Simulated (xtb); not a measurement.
**C3H7BN (SMILES C=CC[B]N): GFN2-xTB (symmetry threshold 0.001)**

Wanted: vibrational wavenumbers of C3H7BN. 

Program for the calculation: xtb 6.7.1.

6 further runs of the same task are left out: 6 set aside as unsound or not needed.

## 1. Starting point

The species is C3H7BN (12 atoms), meant as a doublet with charge 0. SMILES: `C=CC[B]N`. The shape was relaxed beforehand at GFN2-xTB. This is one conformer, not always the lowest.

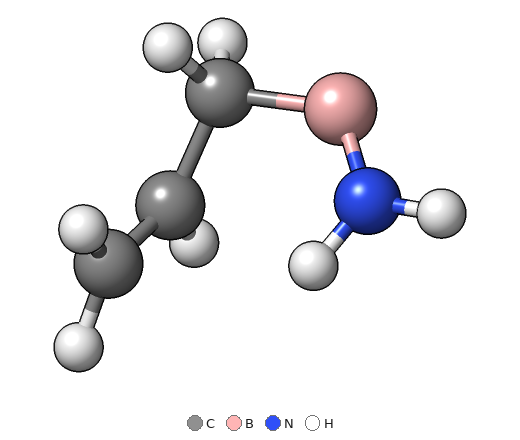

The structure, seen from a chosen angle (carbon grey, boron pink, nitrogen blue, hydrogen white).

## 2. Vibrational wavenumbers at GFN2-xTB (symmetry threshold 0.001)

Input file detailed.inp:

```
$symmetry
   desy=0.001
$end
```

Input file struc.tmol:

```
$coord
     -2.960312666010      0.018538213283      1.033982546350  c
     -0.646683177108      0.587251290489      1.811151312364  c
      1.625504617881     -1.022946545782      1.393861989524  c
      2.873744312241     -0.307968666530     -1.259256797667  b
      1.503390515707      0.625782806170     -3.247532139692  n
     -4.529031013846      1.294915929639      1.271899065441  h
     -3.385633324880     -1.776569324283      0.166484871580  h
     -0.289449350509      2.412046425472      2.667650781089  h
      1.072419575725     -3.009823490475      1.285221634619  h
      2.926108623154     -0.834616440202      2.982195694533  h
      2.195105866365      1.042486313911     -4.971151337963  h
     -0.385126184199      0.970903488310     -3.134545414701  h
$end
```

Started as:

```
$ xtb struc.tmol --hess -I detailed.inp -c 0 -u 1 > xtb.out 2> xtb.err
```

Log:

```text
* xtb version 6.7.1
[...]
          :  # basis functions                  27          :
[...]
          :  # electrons                        27          :
[...]
          :  Hamiltonian                  GFN2-xTB          :
[...]
          :  net charge                          0          :
          :  unpaired electrons                  1          :
[...]
   *** convergence criteria satisfied after 12 iterations ***
[...]
         ::                     SUMMARY                     ::
         :::::::::::::::::::::::::::::::::::::::::::::::::::::
         :: total energy             -14.036786272217 Eh    ::
         :: gradient norm              0.000023427056 Eh/a0 ::
         :: HOMO-LUMO gap              2.234018240053 eV    ::
         ::.................................................::
         :: SCC energy               -14.265782934862 Eh    ::
         :: -> isotropic ES            0.024826453072 Eh    ::
         :: -> anisotropic ES          0.004070118191 Eh    ::
         :: -> anisotropic XC          0.009425911674 Eh    ::
         :: -> dispersion             -0.006496371726 Eh    ::
         :: repulsion energy           0.228996662645 Eh    ::
         :: add. restraining           0.000000000000 Eh    ::
         :: total charge               0.000000000000 e     ::
         :::::::::::::::::::::::::::::::::::::::::::::::::::::
[...]
        14        1.0000           -0.2614476              -7.1144 (HOMO)
        15                         -0.1793549              -4.8805 (LUMO)
[...]
     #   Z          covCN         q      C6AA      α(0)
     1   6 c        2.836    -0.114    30.870     9.105
     2   6 c        2.888    -0.027    28.680     8.780
     3   6 c        3.727    -0.134    23.183     6.874
     4   5 b        1.742     0.175    38.981    13.156
     5   7 n        2.561    -0.320    28.249     7.893
     6   1 h        0.926     0.014     2.818     2.625
     7   1 h        0.926     0.018     2.757     2.596
     8   1 h        0.925     0.015     2.814     2.623
     9   1 h        0.924     0.037     2.489     2.467
    10   1 h        0.924     0.026     2.643     2.543
    11   1 h        0.860     0.153     1.383     1.842
    12   1 h        0.860     0.156     1.363     1.829
[...]
molecular dipole:
                 x           y           z       tot (Debye)
 q only:        0.418       0.064      -0.597
   full:       -0.011       0.184      -0.660       1.741
molecular quadrupole (traceless):
[...]
          | TOTAL ENERGY              -14.036786272887 Eh   |
          | TOTAL ENTHALPY            -13.932669419469 Eh   |
          | TOTAL FREE ENERGY         -13.969520200288 Eh   |
          | GRADIENT NORM               0.000023742489 Eh/α |
[...]
```

Standard error:

```text
normal termination of xtb
```

It also wrote vibspectrum:

```text
$vibrational spectrum
#  mode     symmetry     wave number   IR intensity    selection rules
#                         cm**(-1)      (km*mol⁻¹)        IR
     1                      -0.00         0.00000          -
     2                      -0.00         0.00000          -
     3                       0.00         0.00000          -
     4                       0.00         0.00000          -
     5                       0.00         0.00000          -
     6                       0.00         0.00000          -
     7        a             81.47         0.83518         YES
     8        a            123.49         3.38367         YES
     9        a            214.17         0.54285         YES
    10        a            363.56        10.13901         YES
    11        a            411.52         3.40706         YES
    12        a            489.32         2.54141         YES
    13        a            636.22         8.08988         YES
    14        a            643.45       179.20128         YES
    15        a            782.77        28.42479         YES
    16        a            819.49        15.72458         YES
    17        a            858.60        20.32811         YES
    18        a            929.47         7.34436         YES
    19        a            968.32        22.82576         YES
    20        a           1011.17         9.31184         YES
    21        a           1045.45         9.49976         YES
    22        a           1183.00         6.21221         YES
    23        a           1215.60        39.96130         YES
    24        a           1294.52         2.28579         YES
    25        a           1391.79       123.08378         YES
    26        a           1418.17        14.01881         YES
    27        a           1468.22         1.38007         YES
    28        a           1522.32        89.57238         YES
    29        a           1681.98        67.21352         YES
    30        a           2958.50        35.32447         YES
    31        a           2978.36        51.93971         YES
    32        a           3040.58        58.53044         YES
    33        a           3085.64        29.24087         YES
    34        a           3107.96        79.81062         YES
    35        a           3256.88        16.19021         YES
    36        a           3480.35         0.28038         YES
$end
```

Run time: 0.34 s. Hardware: 1 thread of Intel Xeon at 2.70GHz, shared host.

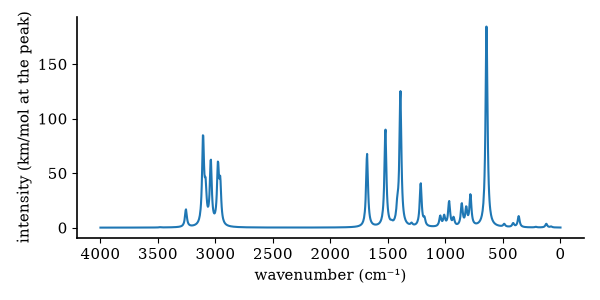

Harmonic infrared spectrum, unscaled, lines broadened by 10 cm⁻¹.

## 3. Outcome

At GFN2-xTB (symmetry threshold 0.001):

| quantity | value |
| --- | --- |
| total energy | -14.03679 Eh |
| dipole moment | 1.74 D |
| HOMO energy (partly filled) | -7.11 eV |
| LUMO energy | -4.88 eV |
| dispersion energy | -17.06 kJ/mol |
| mean polarisability (D4 model) | 62.3 bohr³ |
| lowest harmonic wavenumber | 81 cm⁻¹ |
| highest harmonic wavenumber | 3480 cm⁻¹ |
| zero-point energy | 254.0 kJ/mol |

**Reading.** All 30 modes are real, so the shape is a minimum at this level.
